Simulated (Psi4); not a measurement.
# CCSD(T)/cc-pVDZ run of C2H4BrCl (SMILES CC(Cl)Br)

Aim: the energy change on altering one bond length of C2H4BrCl at CCSD(T)/cc-pVDZ, from 2 runs. 

Program for the calculation: Psi4 1.11.

## Step 1: The system as given

C2H4BrCl has 8 atoms, charge 0, and is taken as a singlet. SMILES: `CC(Cl)Br`. Geometry: relaxed at PBE0-D4/def2-TZVP.

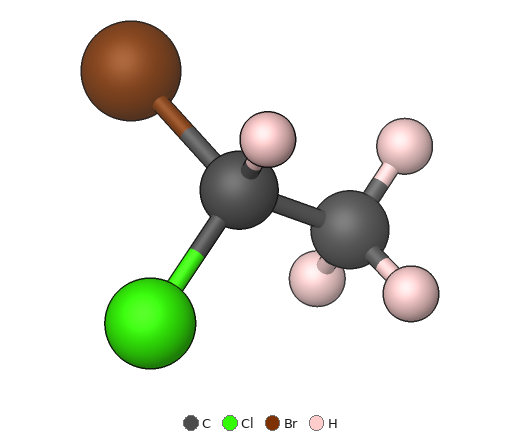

Viewed from a chosen angle; carbon dark grey, chlorine green, bromine brown, hydrogen pink.

## Step 2: A single-point energy at CCSD(T)/cc-pVDZ

calc.inp

```
memory 1600 mb

molecule system {
  0 1
  C
  C 1 1.502764
  Cl 2 1.770137 1 111.23429
  Br 2 1.948104 1 110.62622 3 -123.31574
  H 1 1.089982 2 110.65213 3 61.25195
  H 1 1.091222 5 108.96274 2 -120.86648
  H 1 1.092245 5 108.85945 6 -118.89541
  H 2 1.086171 1 112.86958 5 -179.01935
  symmetry c1
}

set {
  basis cc-pVDZ
  puream true
  e_convergence 1e-09
  d_convergence 1e-08
  scf_type pk
  num_frozen_docc 16
}

energy("ccsd(t)")
```

Command:

```console
psi4 calc.inp calc.out -n 1
```

calc.out:

```text
[...]
  Running in c1 symmetry.
[...]
  Nuclear repulsion =  318.354930207524831
[...]
  Multiplicity = 1
[...]
  Nalpha       = 34
  Nbeta        = 34
[...]
    Number of basis functions: 93
[...]
   @RHF iter   1: -3109.80353380397855   -1.76391e+00   6.19691e-03 ADIIS/DIIS
[...]
   @RHF iter  12: -3109.95519899927649   -4.09273e-12   3.73484e-09 DIIS
[...]
    Orbital Energies [Eh]
    ---------------------
    Doubly Occupied:
       1A   -490.072099     2A   -104.836514     3A    -65.208402
       4A    -58.565330     5A    -58.563925     6A    -58.563905
       7A    -11.364471     8A    -11.257557     9A    -10.564183
      10A     -9.856862    11A     -8.031695    12A     -8.028175
      13A     -8.028090    14A     -7.469959    15A     -7.461126
      16A     -7.461022    17A     -3.206911    18A     -3.202543
      19A     -3.202452    20A     -3.192109    21A     -3.192099
      22A     -1.179690    23A     -1.047332    24A     -0.990763
      25A     -0.828274    26A     -0.659685    27A     -0.621690
      28A     -0.591710    29A     -0.543571    30A     -0.518309
      31A     -0.454184    32A     -0.445766    33A     -0.411985
      34A     -0.407829
[...]
  @RHF Final Energy: -3109.95519899927649
   => Energetics <=
    Nuclear Repulsion Energy =            318.3549302075248306
    One-Electron Energy =               -4956.5598222451644688
    Two-Electron Energy =                1528.2496930383636027
    Total Energy =                      -3109.9551989992764902
[...]
 Multipole Moments:
 ------------------------------------------------------------------------------------
     Multipole            Electronic (a.u.)      Nuclear  (a.u.)        Total (a.u.)
 ------------------------------------------------------------------------------------
 L = 1.  Multiply by 2.5417464519 to convert [e a0] to [Debye]
 Dipole X            :         -8.4155898            8.9641556            0.5485658
 Dipole Y            :          5.8824890           -5.6027382            0.2797508
 Dipole Z            :          8.5114212           -9.1476285           -0.6362073
 Magnitude           :                                                    0.8854065
[...]
      * MP2 total energy                      = -3110.510096400068505
[...]
      * CCSD total energy                     = -3110.552402005263957
[...]
      * CCSD(T) total energy                  = -3110.569058049688010
[...]
```

Wall time 67 s (1 thread of Intel Xeon Platinum 8488C (Sapphire Rapids), shared host); peak memory 0.61 GiB.

## Step 3: The distorted shape

job.inp

```
memory 1.6 GB

molecule {
  C
  C 1 r2
  Cl 2 r3 1 a3
  Br 2 r4 3 a4 1 d4
  H 1 r5 2 a5 3 d5
  H 1 r6 5 a6 2 d6
  H 1 r7 5 a7 6 d7
  H 2 r8 3 a8 4 d8

  r2 = 3.3061
  r3 = 1.770137
  a3 = 111.2343
  r4 = 1.948104
  a4 = 110.58267
  d4 = 123.34064
  r5 = 1.089982
  a5 = 110.65212
  d5 = 61.25195
  r6 = 1.091222
  a6 = 108.96274
  d6 = -120.86648
  r7 = 1.092245
  a7 = 108.85945
  d7 = -118.89541
  r8 = 1.086171
  a8 = 106.56689
  d8 = 113.25176
  symmetry c1
  no_reorient
  no_com
}

set globals {
  basis cc-pVDZ
  reference rhf
  puream true
  e_convergence 1e-09
  d_convergence 1e-08
  scf_type pk
  num_frozen_docc 16
}

energy('ccsd(t)')
print_variables()
```

Command:

```console
psi4 -n 1 job.inp job.out
```

job.out:

```text
[...]
  Running in c1 symmetry.
[...]
  Nuclear repulsion =  279.062256118953144
[...]
  Multiplicity = 1
[...]
  Nalpha       = 34
  Nbeta        = 34
[...]
    Number of basis functions: 93
[...]
   @RHF iter   1: -3109.33348230229785   -2.18041e+00   8.00121e-03 ADIIS/DIIS
[...]
   @RHF iter  14: -3109.71056526001212   -3.18323e-12   5.44706e-09 DIIS
[...]
    Orbital Energies [Eh]
    ---------------------
    Doubly Occupied:
       1A   -490.067785     2A   -104.833865     3A    -65.203611
       4A    -58.560569     5A    -58.559200     6A    -58.559124
       7A    -11.370144     8A    -11.339274     9A    -10.560149
      10A     -9.851385    11A     -8.027586    12A     -8.024193
      13A     -8.024063    14A     -7.464295    15A     -7.455731
      16A     -7.455385    17A     -3.201260    18A     -3.197170
      19A     -3.196659    20A     -3.186686    21A     -3.186674
      22A     -1.142733    23A     -1.018251    24A     -0.964714
      25A     -0.824701    26A     -0.607947    27A     -0.607421
      28A     -0.594618    29A     -0.536607    30A     -0.501181
      31A     -0.438399    32A     -0.413471    33A     -0.399606
      34A     -0.282752
[...]
  @RHF Final Energy: -3109.71056526001212
   => Energetics <=
    Nuclear Repulsion Energy =            279.0622561189531439
    One-Electron Energy =               -4878.2312216125510531
    Two-Electron Energy =                1489.4584002335859623
    Total Energy =                      -3109.7105652600121175
[...]
 Multipole Moments:
 ------------------------------------------------------------------------------------
     Multipole            Electronic (a.u.)      Nuclear  (a.u.)        Total (a.u.)
 ------------------------------------------------------------------------------------
 L = 1.  Multiply by 2.5417464519 to convert [e a0] to [Debye]
 Dipole X            :         -8.4604664            8.9641553            0.5036889
 Dipole Y            :          5.8537543           -5.6027388            0.2510156
 Dipole Z            :         13.8175898          -15.2868944           -1.4693046
 Magnitude           :                                                    1.5733936
[...]
      * MP2 total energy                      = -3110.313139919964215
[...]
      * CCSD total energy                     = -3110.365096252571675
[...]
      * CCSD(T) total energy                  = -3110.410691915694315
[...]
```

It took 72 s on 1 thread of Intel Xeon Platinum 8488C (Sapphire Rapids), shared host; peak memory 0.61 GiB.

## Step 4: Summary of results

Level: CCSD(T)/cc-pVDZ, 16 core orbitals frozen.

| quantity | value |
| --- | --- |
| first shape: total energy | -3110.56906 Eh |
| first shape: HOMO energy (Hartree–Fock orbitals) | -11.10 eV |
| first shape: LUMO energy (Hartree–Fock orbitals) | 3.58 eV |
| first shape: HOMO–LUMO gap (Hartree–Fock orbitals) | 14.67 eV |
| first shape: correlation energy (16 core orbitals frozen) | -613.9 mEh |
| first shape: (T) correction | -16.66 mEh |
| first shape: T1 diagnostic | 0.007 |
| distorted shape: total energy | -3110.41069 Eh |
| distorted shape: HOMO energy (Hartree–Fock orbitals) | -7.69 eV |
| distorted shape: LUMO energy (Hartree–Fock orbitals) | -1.22 eV |
| distorted shape: HOMO–LUMO gap (Hartree–Fock orbitals) | 6.47 eV |
| distorted shape: correlation energy (16 core orbitals frozen) | -700.1 mEh |
| distorted shape: (T) correction | -45.60 mEh |
| distorted shape: T1 diagnostic | 0.029 |
| energy change with the C1–C2 bond stretched from 1.503 to 3.306 Å | 4.309 eV |

What this shows: One bond (distorted shape) is far stretched, which a spin-restricted single reference describes badly; perturbation theory on it can break down and give far too much correlation. With the C1–C2 bond stretched from 1.503 to 3.306 Å the energy rises by 4.31 eV (99 kcal/mol). The first shape isn't relaxed at this level, so the change isn't measured from a minimum. A restricted reference can't describe the breaking bond well at this length. The triples (first shape) make up 2.7 % of the correlation energy. The T1 diagnostic (distorted shape) of 0.029 is above the customary mark for such species, so a single reference may not serve. The triples (distorted shape) make up 6.5 % of the correlation energy.
